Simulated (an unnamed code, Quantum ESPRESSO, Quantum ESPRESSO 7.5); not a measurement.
# honeycomb CdS, 1 layer: simulated STM images

Wanted: constant-height and constant-current maps of honeycomb CdS, 1 layer.

Method: plane-wave DFT, PBE, GBRV ultrasoft pseudopotentials (geometry and cross-check by the unnamed code with PAW datasets; geometry under PBE), in Quantum ESPRESSO 7.5.

## (1) The starting structure

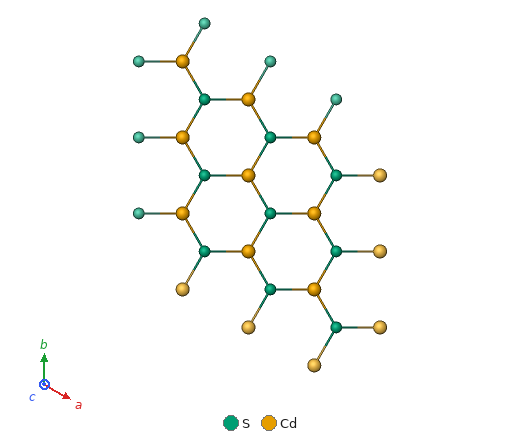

Start, viewed from above; sulfur teal, cadmium orange. 3×3×1 cells are drawn. Some periodic images of atoms are drawn too.

The cell holds 2 atoms: 1 S and 1 Cd. Its edges and angles: a = 4.250 Å, b = 4.250 Å, c = 16.000 Å, α = 90.0°, β = 90.0°, γ = 120.0°. It derives from CdS. Vacuum lies along c.

As a file:

```cif
data_structure
_symmetry_space_group_name_H-M 'P 1'
_symmetry_Int_Tables_number 1
_cell_length_a 4.2500
_cell_length_b 4.2500
_cell_length_c 16.0000
_cell_angle_alpha 90.000
_cell_angle_beta 90.000
_cell_angle_gamma 120.000
_cell_volume 250.28
loop_
_atom_site_label
_atom_site_type_symbol
_atom_site_fract_x
_atom_site_fract_y
_atom_site_fract_z
_atom_site_occupancy
S1 S 0.66667 0.33333 0.50000 1
Cd2 Cd 0.33333 0.66667 0.50000 1
```

This sheet is a model structure: its symmetry is held, and its stability is not tested here.

## (2) Relaxation with the unnamed code

A relaxation in the unnamed code fixes the structure of this slab for the runs on it.

input.yaml reads:

```yaml
crystal:
  lattice:
    - [4.25, 0.0, 0.0]
    - [-2.125, 3.6806079661, 0.0]
    - [0.0, 0.0, 16.0]
  atoms:
    - { symbol: S, position: [0.6666666667, 0.3333333333, 0.5] }
    - { symbol: Cd, position: [0.3333333333, 0.6666666667, 0.5] }
kpoints:
  mp_grid: { grid: [6, 6, 1] }
hamiltonian:
  xc: pbe
scf:
  occupations: { method: fermi_dirac, width: 0.05 }
  convergence: { dr2_threshold: 1.0e-08 }
relax:
  f_tol: 0.02
output:
  write_potential: true
  write_density: true
  volumetric_format: npy
```

Started as:

```console
> dft run input.yaml --threads 2 --pin off --max-ram 4096MiB --backend cpu --events-out ev --progress --plain --runs-dir out
```

Numbers of over 12 decimals in the logs are rounded to 6 here.

The program printed:

```text
Engine: dft, aarch64-unknown-linux-gnu
Pseudopotentials: kind: paw
Pseudopotential: S, paw, valence charge 6, recommended cutoff 420 eV (normal), S.paw
Pseudopotential: Cd, paw, valence charge 20, recommended cutoff 420 eV (normal), Cd.paw
Functional definition: PBE
  parameter kappa = 0.804
  parameter beta = 0.066725
  exchange = pbe_x(kappa = kappa, mu = beta*pi^2/3)
  correlation = pbe_c(beta = beta)
Crystal: 2 atoms, lattice volume = 250.281 Å³
Basis set: ecut = 420 eV, 4859 PW (Γ), exchange–correlation on 60×60×216 points (8 copies of the dense FFT grid, shifted against one another)
Bands: 17, of which v1, the nominal top of the filled ones, is band 13 counted from 1 (12 counted from 0)
Symmetry: 12 space group operations
Space group: P-6m2 (ITA 187), of the structure as read, at distance tolerance 6.3e-5 Å
k-points: 7 of 36 (time reversal used)
Non-local potential: S, projectors of the file, l = 0: 2, l = 1: 2, l = 2: 2
Non-local potential: Cd, projectors of the file, l = 0: 3, l = 1: 2, l = 2: 2, l = 3: 1
PAW form: soft (Blöchl's): semilocal exchange-correlation on the pseudo side does not see the compensation charge
PAW one-centre angular grid: S, 110 points (default); XC on 64 Gauss nodes
PAW one-centre angular grid: Cd, 590 points (default); XC on 64 Gauss nodes
Initial density: superposition of atomic densities (neutral atoms: chi_scale 0, normalization atom), corrected by the library's trained network
Initial wavefunctions: pseudopotential atomic-orbital guess
Functional: x = pbe(κ = 0.804, μ = 0.219515), c = pbe(β = 0.066725)
SCF iter   1: F=—  HF=-9157.327306 eV  |F-HF|=—  |Δ(HF+E_count)|=         —  Δρ=8.36e-4  dr2=1.97e-3  ethr=1.77e-3  ⟨swp⟩=7.0  Hψ=696  notcnv=0
preconditioner: auto → Resta (q_TF=auto, 1.871 Å⁻¹)  ε∞=1.8  [insulator: Δε(μ)=1.607 eV  Ē_g=11.382 eV  σ=0.050 eV  W_gap=1.00  n_scr=26 (ndim 8)  ℏωp=10.0 eV  f_vac=0.744  D(μ)=0.00/eV (n_scr^D=0)  ε∞_Penn≈1.8  vacuum switching on, ρ_ref=9.4e-3 e/Å³]
SCF iter   2: F=—  HF=-9157.328279 eV  |F-HF|=—  |Δ(HF+E_count)|=   9.72e-4  Δρ=3.06e-4  dr2=3.78e-4  ethr=7.58e-6  ⟨swp⟩=2.0  Hψ=264  notcnv=0
SCF iter   3: F=—  HF=-9157.328768 eV  |F-HF|=—  |Δ(HF+E_count)|=   4.89e-4  Δρ=1.54e-4  dr2=7.45e-5  ethr=1.45e-6  ⟨swp⟩=2.1  Hψ=212  notcnv=0
SCF iter   4: F=—  HF=-9157.328772 eV  |F-HF|=—  |Δ(HF+E_count)|=   3.89e-6  Δρ=4.41e-5  dr2=6.34e-6  ethr=2.87e-7  ⟨swp⟩=2.0  Hψ=170  notcnv=0
SCF iter   5: F=—  HF=-9157.328739 eV  |F-HF|=—  |Δ(HF+E_count)|=   3.28e-5  Δρ=7.65e-6  dr2=1.22e-7  ethr=2.44e-8  ⟨swp⟩=2.1  Hψ=202  notcnv=0
SCF iter   6: F=—  HF=-9157.328739 eV  |F-HF|=—  |Δ(HF+E_count)|=   2.42e-7  Δρ=4.02e-6  dr2=4.38e-8  ethr=4.71e-10  ⟨swp⟩=2.4  Hψ=219  notcnv=0
SCF iter   7: F=-9157.328739 eV  HF=-9157.328739 eV  |F-HF|=8.37e-11  |Δ(HF+E_count)|=   8.43e-9  Δρ=8.83e-7  dr2=2.37e-9  ethr=3.85e-11  ⟨swp⟩=6.1  Hψ=720  notcnv=0
SCF 1 converged in 7 iterations: F = -9157.328739 eV  dr2 = 2.37e-9
  greatest PAW one-centre occupation: 1.000 electrons in one spin orbital (limit 2), on the Cd atom at site 1 (counted from 0), in its partial waves of l = 0
relax step   1: F+E_penalty+E_count = -9157.32873910 eV  Δ(F+E_penalty+E_count) = +0.000e0 eV  max|allowed force component| = 2.313e-16 eV/Å  Δτ_max = 0.0000 Å  (7 SCF iters, accepted)
NSCF: frozen V_eff on 7 k-points
the band table was solved once a step of the walk had ended and its energy, with any forces and stress, was formed, with the checks that follow a solve (824 applications of the Hamiltonian). They found nothing against the state; the energy, forces and stress were not computed again (output.eigenvalues in the input reference)
SCF converged after 7 iterations
Free energy (F): -9157.328739 eV
Harris-Foulkes:  -9157.328739 eV  (|F-HF|=8.37e-11)
Internal energy: -9157.328739 eV  (E = F + TS)
E sigma→0 (E₀):  -9157.328739 eV
Entropy (-TS):   -0.000000 eV (-0.000 meV/atom)
Fermi energy:    -2.485028 eV
--- Per-component energies (eV) ---
  E_band       = -766.751387
  E_kinetic    = 610.635235
  E_local      = -12108.212273  (includes V_loc(G=0)·N_el)
  E_nonlocal   = 61.761664
  E_hartree    = 5761.030240
  E_xc         = -273.016807
  E_vxc        = -307.840275  (∫ρ·V_xc dr)
  E_paw        = -4683.638493  (= ΣΔE_a)
  E_vpaw       = -545.153762  (= ΣTr[D̂ρ^β])
  E_aug_tail   = 0.000015  (compensation charges beyond the density's cutoff)
  E_ewald      = 1474.111680
  E_smearing   = -0.000000  (= −TS)
  E_closure    = -0.000000  (closes the sum)
  Σ components = -9157.328739   (vs F -9157.328739, Δ=0.00e0)
--- Forces (eV/Å), atoms counted from 1 ---
  atom   1  S      0.00000000     0.00000000     0.00000000
  atom   2  Cd    -0.00000000    -0.00000000    -0.00000000
  max |Σ_I F_I| component: 1.48e-16 eV/Å
--- Band table (eV; the first three rows and the last of 7) ---
  k-point 0: bands = [... 9 lower, -10.2432, -4.5085, -3.3230, -3.3230, -1.6917, 1.8447, 2.0005, 3.0813]
  k-point 1: bands = [... 9 lower, -10.2160, -4.6231, -4.3004, -3.6964, -0.5557, 1.8703, 2.3002, 3.1931]
  k-point 2: bands = [... 9 lower, -10.1434, -6.2066, -4.3474, -3.8286, 0.3471, 1.6047, 2.8769, 3.8216]
  k-point 6: bands = [... 9 lower, -9.9002, -6.7461, -5.7418, -3.4179, 1.4375, 2.0421, 4.0182, 4.4782]
--- Relaxed structure (1 steps of the walk, 1 accepted, 0 SCFs on fresh bases) ---
  F+E_penalty+E_count = -9157.32873910 eV   max|allowed force component| = 2.313e-16 eV/Å
  atoms:
    - { symbol: S, position: [0.666667, 0.333333, 0.5] }
    - { symbol: Cd, position: [0.333333, 0.666667, 0.5] }
```

It took 2 s on 2 threads of Arm Neoverse V1, shared host; peak memory 0.4 GiB; 3.8 s of CPU time.

The forces vanish from the start, and no atom moves.

Numbers from this step:

```
free energy         : -9157.3287 eV
Fermi energy        : -2.485 eV
gap by band count   : 1.631 eV
symmetry operations : 12
```

## (3) Ground state

Both faces are alike, so no dipole correction is needed.

Level of this step: plane-wave DFT, PBE, GBRV ultrasoft pseudopotentials (Quantum ESPRESSO 7.5).

scf.in reads:

```
&control
  prefix = 'scf'
  outdir = './out'
  pseudo_dir = './pseudo'
  calculation = 'scf'
  tprnfor = .true.
/
&system
  ibrav = 0
  nat = 2
  ntyp = 2
  ecutwfc = 40
  ecutrho = 200
  occupations = 'smearing'
  smearing = 'gaussian'
  degauss = 0.01
/
&electrons
  conv_thr = 1e-07
  mixing_beta = 0.4
  electron_maxstep = 120
  mixing_mode = 'local-TF'
/
ATOMIC_SPECIES
  S   32.0600  s_pbe_v1.4.uspp.F.UPF
  Cd  112.4140  cd_pbe_v1.uspp.F.UPF
CELL_PARAMETERS angstrom
  4.25000000000932 0.00000000000000 0.00000000000000
  -2.12500000000466 3.68060796609193 0.00000000000000
  0.00000000000000 0.00000000000000 16.00000000000000
ATOMIC_POSITIONS crystal
  S   0.666666666667 0.333333333333 0.500000000000
  Cd  0.333333333333 0.666666666667 0.500000000000
K_POINTS automatic
  6 6 1 0 0 0
```

Started as:

```console
> OMP_NUM_THREADS=1 mpirun -n 2 pw.x -nk 2 -in scf.in > scf.out
```

The program printed:

```text
Program PWSCF v.7.5 starts
[citation notice left out]

     Parallel version (MPI & OpenMP), running on       2 processor cores
     Number of MPI processes:                 2
     Threads/MPI process:                     1

     MPI processes distributed on     1 nodes
[...]
Current dimensions of program PWSCF are:
     Max number of different atomic species (ntypx) = 10
     Max number of k-points (npk) =  40000
     Max angular momentum in pseudopotentials (lmaxx) =  4
     Message from routine setup:
     using ibrav=0 with symmetry is DISCOURAGED, use correct ibrav instead

     K-points division:     npool     =       2
     Subspace diagonalization in iterative solution of the eigenvalue problem:
     a serial algorithm will be used

     G-vector sticks info
     --------------------
     sticks:   dense  smooth     PW     G-vecs:    dense   smooth      PW
     Sum         889     721    211                80621    57577    9119

     Using Slab Decomposition

     bravais-lattice index     =            0
     lattice parameter (alat)  =       8.0313  a.u.
     unit-cell volume          =    1688.9822 (a.u.)^3
     number of atoms/cell      =            2
     number of atomic types    =            2
     number of electrons       =        18.00
     number of Kohn-Sham states=           13
     kinetic-energy cutoff     =      40.0000  Ry
     charge density cutoff     =     200.0000  Ry
     scf convergence threshold =      1.0E-07
     mixing beta               =       0.4000
     number of iterations used =            8  local-TF  mixing
     Exchange-correlation= SLA  PW   PBE  PBE
                           (   1   4   3   4   0   0   0)

     celldm(1)=   8.031336  celldm(2)=   0.000000  celldm(3)=   0.000000
     celldm(4)=   0.000000  celldm(5)=   0.000000  celldm(6)=   0.000000

     crystal axes: (cart. coord. in units of alat)
               a(1) = (   1.000000   0.000000   0.000000 )
               a(2) = (  -0.500000   0.866025   0.000000 )
               a(3) = (   0.000000   0.000000   3.764706 )

     reciprocal axes: (cart. coord. in units 2 pi/alat)
               b(1) = (  1.000000  0.577350 -0.000000 )
               b(2) = (  0.000000  1.154701  0.000000 )
               b(3) = (  0.000000 -0.000000  0.265625 )

     PseudoPot. # 1 for S  read from file:
     ./pseudo/s_pbe_v1.4.uspp.F.UPF
     Pseudo is Ultrasoft + core correction, Zval =  6.0
     Generated by new atomic code, or converted to UPF format
     Using radial grid of  907 points,  6 beta functions with:
                l(1) =   0
                l(2) =   0
                l(3) =   1
                l(4) =   1
                l(5) =   2
                l(6) =   2
     Q(r) pseudized with  8 coefficients,  rinner =    1.300   1.300   1.300
                                                       1.300   1.300

     PseudoPot. # 2 for Cd read from file:
     ./pseudo/cd_pbe_v1.uspp.F.UPF
     Pseudo is Ultrasoft + core correction, Zval = 12.0
     Generated by new atomic code, or converted to UPF format
     Using radial grid of  889 points,  6 beta functions with:
                l(1) =   0
                l(2) =   0
                l(3) =   1
                l(4) =   1
                l(5) =   2
                l(6) =   2
     Q(r) pseudized with  6 coefficients,  rinner =    1.000   1.000   1.000
                                                       1.000   1.000

     atomic species   valence    mass     pseudopotential
     S                 6.00    32.06000     S ( 1.00)
     Cd               12.00   112.41400     Cd( 1.00)

     12 Sym. Ops. (no inversion) found

   Cartesian axes

     site n.     atom                  positions (alat units)
         1        S      tau(   1) = (   0.5000000   0.2886751   1.8823529  )
         2        Cd     tau(   2) = (  -0.0000000   0.5773503   1.8823529  )

     number of k points=     7  Gaussian smearing, width (Ry)=  0.0100
                       cart. coord. in units 2pi/alat
        k(    1) = (   0.0000000   0.0000000   0.0000000), wk =   0.0555556
        k(    2) = (   0.0000000   0.1924501   0.0000000), wk =   0.3333333
        k(    3) = (   0.0000000   0.3849002   0.0000000), wk =   0.3333333
        k(    4) = (   0.0000000  -0.5773503   0.0000000), wk =   0.1666667
        k(    5) = (   0.1666667   0.2886751   0.0000000), wk =   0.3333333
        k(    6) = (   0.1666667   0.4811252   0.0000000), wk =   0.6666667
        k(    7) = (   0.3333333   0.5773503   0.0000000), wk =   0.1111111

     Dense  grid:    80621 G-vectors     FFT dimensions: (  40,  40, 144)

     Smooth grid:    57577 G-vectors     FFT dimensions: (  36,  36, 125)

     Check: negative core charge=   -0.000001

     Initial potential from superposition of free atoms

     starting charge      17.4999, renormalised to      18.0000

     negative rho (up, down):  2.273E-02 0.000E+00
     Starting wfcs are   13 randomized atomic wfcs

     Self-consistent Calculation

     iteration #  1     ecut=    40.00 Ry     beta= 0.40
     Davidson diagonalization with overlap
     ethr =  1.00E-02,  avg # of iterations =  6.3

     Threshold (ethr) on eigenvalues was too large:
     Diagonalizing with lowered threshold

     Davidson diagonalization with overlap
     ethr =  7.78E-04,  avg # of iterations =  3.3

     negative rho (up, down):  2.160E-02 0.000E+00

     total energy              =    -138.89931406 Ry
     estimated scf accuracy    <       0.14155750 Ry

     iteration #  2     ecut=    40.00 Ry     beta= 0.40
[...]
negative rho (up, down):  2.101E-02 0.000E+00

[...]
total energy              =    -138.86503692 Ry
     estimated scf accuracy    <       0.06968724 Ry

     iteration #  3     ecut=    40.00 Ry     beta= 0.40
[...]
negative rho (up, down):  2.595E-02 0.000E+00

[...]
total energy              =    -138.87962331 Ry
     estimated scf accuracy    <       0.00317024 Ry

     iteration #  4     ecut=    40.00 Ry     beta= 0.40
[...]
c_bands:  1 eigenvalues not converged
     c_bands:  1 eigenvalues not converged
[...]
negative rho (up, down):  2.720E-02 0.000E+00

[...]
total energy              =    -138.87947960 Ry
     estimated scf accuracy    <       0.00141613 Ry

     iteration #  5     ecut=    40.00 Ry     beta= 0.40
[...]
negative rho (up, down):  2.635E-02 0.000E+00

[...]
total energy              =    -138.87978089 Ry
     estimated scf accuracy    <       0.00011935 Ry

     iteration #  6     ecut=    40.00 Ry     beta= 0.40
[...]
negative rho (up, down):  2.622E-02 0.000E+00

[...]
total energy              =    -138.87976712 Ry
     estimated scf accuracy    <       0.00011458 Ry

     iteration #  7     ecut=    40.00 Ry     beta= 0.40
[...]
negative rho (up, down):  2.477E-02 0.000E+00

[...]
total energy              =    -138.87974540 Ry
     estimated scf accuracy    <       0.00002208 Ry

     iteration #  8     ecut=    40.00 Ry     beta= 0.40
[...]
negative rho (up, down):  2.372E-02 0.000E+00

[...]
total energy              =    -138.87973216 Ry
     estimated scf accuracy    <       0.00000726 Ry

     iteration #  9     ecut=    40.00 Ry     beta= 0.40
[...]
negative rho (up, down):  2.282E-02 0.000E+00

[...]
total energy              =    -138.87972995 Ry
     estimated scf accuracy    <       0.00000206 Ry

     iteration # 10     ecut=    40.00 Ry     beta= 0.40
[...]
negative rho (up, down):  2.268E-02 0.000E+00

[...]
total energy              =    -138.87973063 Ry
     estimated scf accuracy    <       0.00000032 Ry

     iteration # 11     ecut=    40.00 Ry     beta= 0.40
[...]
negative rho (up, down):  2.269E-02 0.000E+00

[...]
total energy              =    -138.87973072 Ry
     estimated scf accuracy    <       0.00000011 Ry

     iteration # 12     ecut=    40.00 Ry     beta= 0.40
[...]
negative rho (up, down):  2.268E-02 0.000E+00

[...]
End of self-consistent calculation

          k = 0.0000 0.0000 0.0000 (  7147 PWs)   bands (ev):

   -15.2342 -11.2196 -11.2196 -10.6974 -10.6974 -10.4841  -4.7752  -3.5629
    -3.5629  -1.9613   1.5357   1.5585   2.5099

          k = 0.0000 0.1925 0.0000 (  7200 PWs)   bands (ev):

   -15.1494 -11.1792 -11.1491 -10.7267 -10.7015 -10.4552  -4.8755  -4.5653
    -3.9435  -0.8190   1.5811   1.8666   2.7317

          k = 0.0000 0.3849 0.0000 (  7218 PWs)   bands (ev):

   -14.9777 -11.0377 -10.9974 -10.7826 -10.7097 -10.3770  -6.4681  -4.6057
    -4.0893   0.0860   1.3387   2.5520   3.2955

          k = 0.0000-0.5774 0.0000 (  7230 PWs)   bands (ev):

   -14.8913 -10.9291 -10.9153 -10.8094 -10.7139 -10.3058  -7.1816  -4.9059
    -3.8095   0.2240   1.0475   3.5471   4.0208

          k = 0.1667 0.2887 0.0000 (  7204 PWs)   bands (ev):

   -15.0209 -11.1148 -11.0099 -10.7652 -10.7115 -10.3942  -5.9889  -4.6762
    -4.2185   0.2682   1.4716   2.4047   2.8845

          k = 0.1667 0.4811 0.0000 (  7237 PWs)   bands (ev):

   -14.8916 -11.0014 -10.8893 -10.7997 -10.7237 -10.2564  -6.9496  -5.3742
    -3.8174   0.9864   1.1723   3.2071   3.9891

[...]
the Fermi energy is    -2.7283 ev

!    total energy              =    -138.87973076 Ry
     estimated scf accuracy    <          3.4E-09 Ry
     smearing contrib. (-TS)   =      -0.00000000 Ry
     internal energy E=F+TS    =    -138.87973076 Ry

     The total energy is F=E-TS. E is the sum of the following terms:
     one-electron contribution =    -320.41597061 Ry
     hartree contribution      =     167.76817193 Ry
     xc contribution           =     -47.79619098 Ry
     ewald contribution        =      61.56425890 Ry

     convergence has been achieved in  12 iterations

     negative rho (up, down):  2.268E-02 0.000E+00

     Forces acting on atoms (cartesian axes, Ry/au):

     atom    1 type  1   force =     0.00000000    0.00000000    0.00000000
     atom    2 type  2   force =     0.00000000    0.00000000    0.00000000

     Total force =     0.000000     Total SCF correction =     0.000000

[...]
=------------------------------------------------------------------------------=
   JOB DONE.
=------------------------------------------------------------------------------=
```

Numbers from this step:

```
free energy  : -1889.5550 eV
Fermi energy : -2.728 eV
```

## (4) Electrostatic potential

The electrostatic potential (plot_num = 11) is written and averaged over planes.

pot.in reads:

```
&inputpp
  prefix = 'scf'
  outdir = './out'
  filplot = 'pot.dat'
  plot_num = 11
/
```

Started as:

```console
> OMP_NUM_THREADS=1 mpirun -n 2 pp.x -in pot.in > pot.out
```

The program printed:

```text
[banner, memory and clock lines left out]
Program POST-PROC v.7.5 starts

          URL

     ./out/scf.save/

     IMPORTANT: XC functional enforced from input :
     Exchange-correlation= PBE
                           (   1   4   3   4   0   0   0)
     Any further DFT definition will be discarded
     Please, verify this is what you really want

     Check: negative core charge=   -0.000001

     negative rho (up, down):  2.268E-02 0.000E+00

     Calling punch_plot, plot_num =  11
     Writing data to file  pot.dat
     Message from routine chdens:
     namelist plot not found or invalid, exiting
```

Numbers from this step:

| Item | Value |
| --- | --- |
| slope of the potential above | 6.93e-5 eV/Å |
| upper vacuum line continued to the top atoms, over the Fermi level | 4.920 eV |
| slope of the potential below | -5.47e-5 eV/Å |
| lower vacuum line continued to the bottom atoms, over the Fermi level | 4.920 eV |
| vacuum level at the upper face over a Fermi level inside the gap | 4.920 eV |
| vacuum level at the lower face over a Fermi level inside the gap | 4.920 eV |

Electrostatic potential energy of an electron; zero at the Fermi level, which the smearing puts inside the gap. Table of potential energy, planar mean by z:

```csv
z (Å),"potential energy, planar mean (eV)"
0,4.92
1,4.92
2,4.92
3,4.92
4,4.92
5,4.91
6,4.75
7,1.88
8,-13.8
9,1.88
10,4.75
11,4.91
12,4.92
13,4.92
14,4.92
15,4.92
```

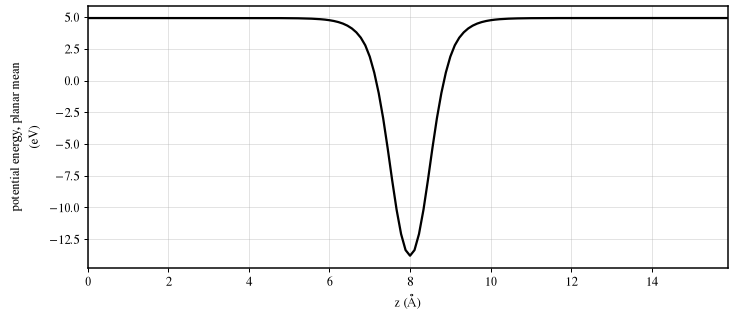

Potential energy, planar mean, plotted against z.

The vacuum is flat to 0.1 meV/Å, so its level is well defined. Inside the slab the curve depends on the local part of the pseudopotentials; only the vacuum level has a meaning of its own.

[end of part 1 of 3]

[Logs are printed without paths, hosts, clocks, repeated set-up lines and the standing remarks that a program may print on its own settings, such as how far it seeks lower states.]

[Hosts, paths, dates, database ids (printed as entryN), source tags and the programs' standing remarks are cut or masked in the printed files.]

[Maps of the electrostatic potential energy from the unnamed code leave out the sawtooth potential of an applied field or a dipole correction, so their vacuum need not be flat; planar profiles and work functions include it.]
